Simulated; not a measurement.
# Calculations on CH₄SSi and related structures

### Relaxation

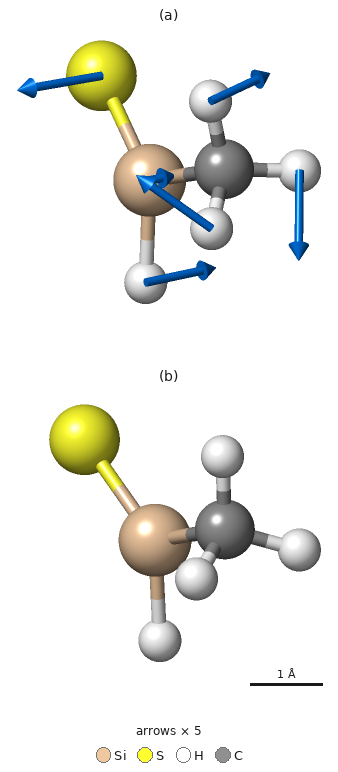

The structure of CH$_{4}$SSi before (top) and after (bottom) a relaxation, at one scale. The blue arrows give the displacements, magnified 5 times.

A ball-and-stick model, seen from a free direction.

It is one of the separated products of a reaction.

These are results of an electronic-structure code, RKS PBE0-D4/def2-TZVP, not measurements. Set-up: force threshold 0.005 eV/Å; at most 200 steps.

### Describe what moved and what it gained.

After 10 accepted moves (12 points after the start) the energy has fallen by 0.57 kcal/mol. Largest force component: 0.33 eV/Å at the start, 0.002 eV/Å at the end. The line search rejected the trial steps at points 4, 5 of the run, counted from 0. The forces were under the threshold at step 9 (counted from 0), but the run went on from there. The largest move after the best rigid fit is that of the S atom, 0.28 Å. By element the largest moves are S 0.28 Å, H 0.27 Å, Si 0.09 Å, C 0.02 Å. Near-neighbour distances that change, for instance: S–Si 1.946 → 1.942 Å. Among other motions, groups turn about C–Si by about 25°.

### Relaxation

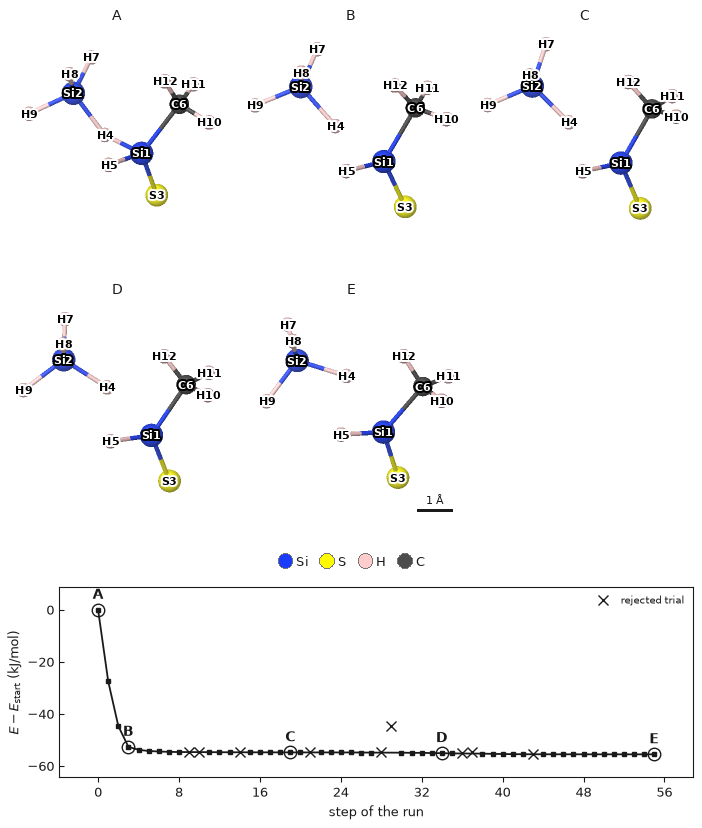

Frames of a relaxation of CH8SSi2 (started from a transition state, displaced along its imaginary mode), marked on the history of the run. Style: ball-and-stick. Shown at a tilt.

All numbers below come from an electronic-structure code, RKS PBE0-D4/def2-TZVP.

The input:
```yaml
crystal:
  periodic: [false, false, false]
  atoms:
    - {symbol: Si, position_ang: [-0.625998, -0.473509, -0.908717]}
    - {symbol: Si, position_ang: [1.756205, 0.216148, 0.293639]}
    - {symbol: S, position_ang: [-0.554643, -2.385665, -1.355360]}
    - {symbol: H, position_ang: [0.914250, -0.887003, -0.379664]}
    - {symbol: H, position_ang: [-0.323531, 0.663595, -1.879609]}
    - {symbol: C, position_ang: [-1.637651, 0.275827, 0.494719]}
    - {symbol: H, position_ang: [1.855886, -0.280519, 1.676643]}
    - {symbol: H, position_ang: [1.340021, 1.658253, 0.290854]}
    - {symbol: H, position_ang: [2.982958, 0.038597, -0.494763]}
    - {symbol: H, position_ang: [-2.676545, 0.148793, 0.148881]}
    - {symbol: H, position_ang: [-1.544605, -0.310409, 1.409351]}
    - {symbol: H, position_ang: [-1.486247, 1.335892, 0.704027]}
basis:
  gaussian: {orbitals: def2-TZVP}
hamiltonian: {xc: pbe0, dispersion: d4}
relax: {f_tol: 0.005, max_steps: 200}
```

Launched with:
```bash
dft run in.yaml --threads 4 --pin off --events-out ev --progress --plain --max-ram 9574MiB
```

### What happens along the run?

The energy falls by 55.5 kJ/mol in 46 accepted moves (55 points after the start). The largest force component goes from 0.71 to 0.0018 eV/Å. The line search rejected the trial steps at points 9, 10, 14, 21, 28, 29, 36, 37 and more of the run, counted from 0. The forces were under the threshold at step 15 (counted from 0), but the run went on from there. The atom that moves furthest after the best rigid fit is H7 (1.12 Å). Largest moves by element: H 1.12 Å, C 0.37 Å, Si 0.37 Å, S 0.34 Å. Some distances before and after: Si1–Si2 2.756 → 3.372 Å, Si1–H4 1.680 → 2.244 Å, Si2–H4 1.542 → 1.503 Å, Si1–H5 1.525 → 1.491 Å. Bonds break, among them: Si1–H4 (1.68 → 2.24 Å). Bond angles that change, for instance: H4–Si2–H8 122.3° → 107.8°, H4–Si2–H9 97.8° → 108.3°, Si1–C6–H12 117.0° → 111.5°. From step 0 to 3: S3 moves most (0.59 Å), energy −52.6 kJ/mol. From step 3 to 19: H11 moves most (0.40 Å), energy −2.11 kJ/mol. From step 19 to 34: H7 moves most (0.41 Å), energy −0.30 kJ/mol. From step 34 to 55: H9 moves most (0.42 Å), energy −0.45 kJ/mol.

```
step  E − E(0), kJ/mol  largest force component, eV/Å      note
   0              0.00                         0.7083          
   1            -27.47                         0.5711          
   2            -44.64                         0.5046          
   3            -52.63                         0.2362          
   4            -53.75                         0.2412          
   5            -54.21                         0.1373          
   6            -54.40                         0.1085          
   7            -54.54                         0.0304          
   8            -54.61                         0.0255          
   9            -54.58                         0.1533  rejected
  10            -54.52                         0.1144  rejected
  12            -54.68                         0.0705          
  15            -54.71                         0.0019          
  17            -54.73                         0.0187          
  19            -54.74                         0.0104          
  22            -54.75                         0.0060          
  24            -54.76                         0.0094          
  27            -54.83                         0.0232          
  29            -44.72                         0.6885  rejected
  31            -54.92                         0.0512          
  34            -55.05                         0.0301          
  36            -54.83                         0.2022  rejected
  38            -55.21                         0.0195          
  41            -55.42                         0.0349          
  43            -55.44                         0.0323  rejected
  46            -55.47                         0.0095          
  48            -55.48                         0.0083          
  50            -55.49                         0.0077          
  53            -55.49                         0.0108          
  55            -55.50                         0.0018
```

### Reaction

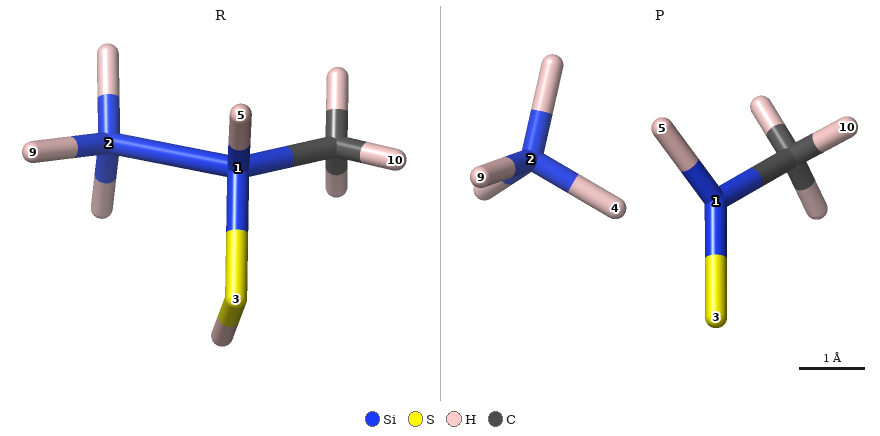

Reactant (R) and product (P) of one elementary step of CH8SSi2. Style: stick. Shown from a free direction.

Stationary points at PBE0-D4/def2-TZVP, single-point energies with CCSD(T)/CBS (def2-TZVPP where no basis is named). The energies are electronic, without zero-point or thermal terms, and both ends are the minima reached downhill from the saddle, with any fragments still in contact. CCSD(T)/CBS stands for a frozen-core estimate: MP2 correlation extrapolated from def2-TZVPP and def2-QZVPP, CCSD(T) minus MP2 from the smaller set.

R:
```xyz
12

Si   -0.2740   -0.0366   -0.7110
Si    1.7820    0.5446    0.2429
S    -0.1971   -2.1032   -1.2998
H     0.1501   -2.5560   -0.0830
H    -0.4644    0.6730   -2.0053
C    -1.7060    0.3202    0.4385
H     2.0453   -0.3541    1.4023
H     1.7836    1.9501    0.7377
H     2.8803    0.3800   -0.7449
H    -2.6485    0.0186   -0.0235
H    -1.5959   -0.2248    1.3788
H    -1.7550    1.3883    0.6673
```

P:
```xyz
12

Si   -0.8515   -0.5920   -0.9675
Si    2.0870    0.3233    0.4091
S    -0.8251   -2.4434   -1.5678
H     0.8331   -0.4990    0.5116
H    -0.1438    0.5059   -1.6863
C    -1.9444    0.1312    0.3477
H     2.9312   -0.0073    1.5825
H     1.6947    1.7532    0.4322
H     2.7668   -0.0208   -0.8592
H    -2.8584    0.5002   -0.1296
H    -2.2258   -0.6264    1.0797
H    -1.4639    0.9751    0.8476
```

> What is the transition state like, and how high is the barrier?

Counted by bonded pieces, R holds CH₈SSi₂ and P holds CH₄SSi + SiH₄. From R over the saddle to P, a bond forms: Si2–H4 (3.52 → 1.83 → 1.50 Å). Bonds break: Si1–Si2 (2.34 → 2.60 → 3.37 Å), S3–H4 (1.34 → 1.89 → 3.29 Å). The saddle has one imaginary mode, 1088i cm⁻¹. With CCSD(T)/CBS the barrier is 50.5 kcal/mol from R and 26.6 kcal/mol from P, and P lies 23.9 kcal/mol above R.

Saddle geometry:

```xyz
12

Si   -0.5527   -0.3521   -0.8514
Si    1.7144    0.2465    0.2814
S    -0.4171   -2.3285   -1.2862
H     0.8209   -1.1528   -0.4828
H    -0.3522    0.6749   -1.9109
C    -1.6609    0.2810    0.4974
H     1.8465   -0.2765    1.6633
H     1.3756    1.6952    0.3107
H     2.9608    0.0336   -0.4929
H    -2.6922    0.1492    0.1505
H    -1.5435   -0.3092    1.4074
H    -1.4997    1.3386    0.7134
```

The saddle point in the same view, with dashed sticks for the bonds that form or break:

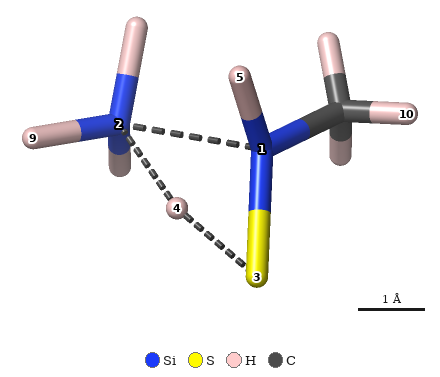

### Path

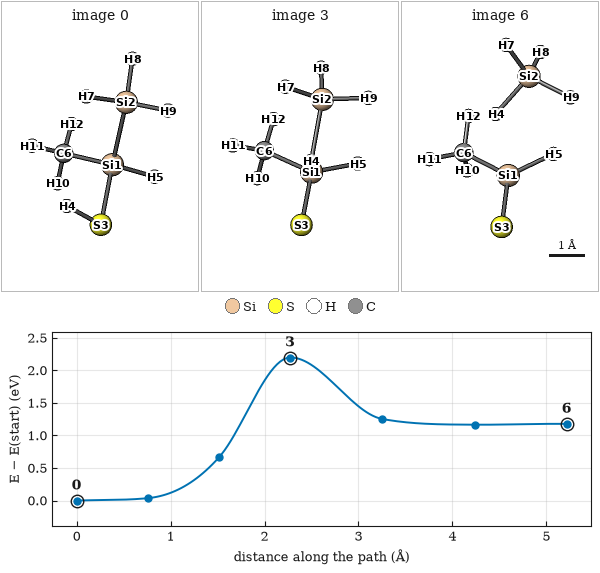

A nudged-elastic-band calculation for CH8SSi2. Images are numbered from 0 (start) to 6 (end). A ball-and-stick model, seen from a free direction.

All numbers below come from RKS PBE0-D4/def2-SVP. Run with 5 movable images; climbing image.

What happens along the path, and what is the barrier?

Answer. Breaking: S3–H4 (1.34 → 1.91 at the top → 3.29 Å), Si1–Si2 (2.34 → 2.62 at the top → 3.37 Å). Forming: Si2–H4 (3.52 → 1.83 at the top → 1.50 Å). The highest point, image 3, lies 2.20 eV above the start and 1.02 eV above the end; the end is at +1.18 eV relative to the start. The band converged in 14 iterations. The largest component of the band force went from 3.4 to 0.043 eV/Å. The climbing image converged on the top of the path. The largest force component is 0.28 eV/Å at the start and 0.27 eV/Å at the end; unless such forces sit on atoms held in place, that end is no minimum, and the barrier measured from it can be far off.

The run took 2 min on 4 threads of Arm Neoverse V2 (shared host).
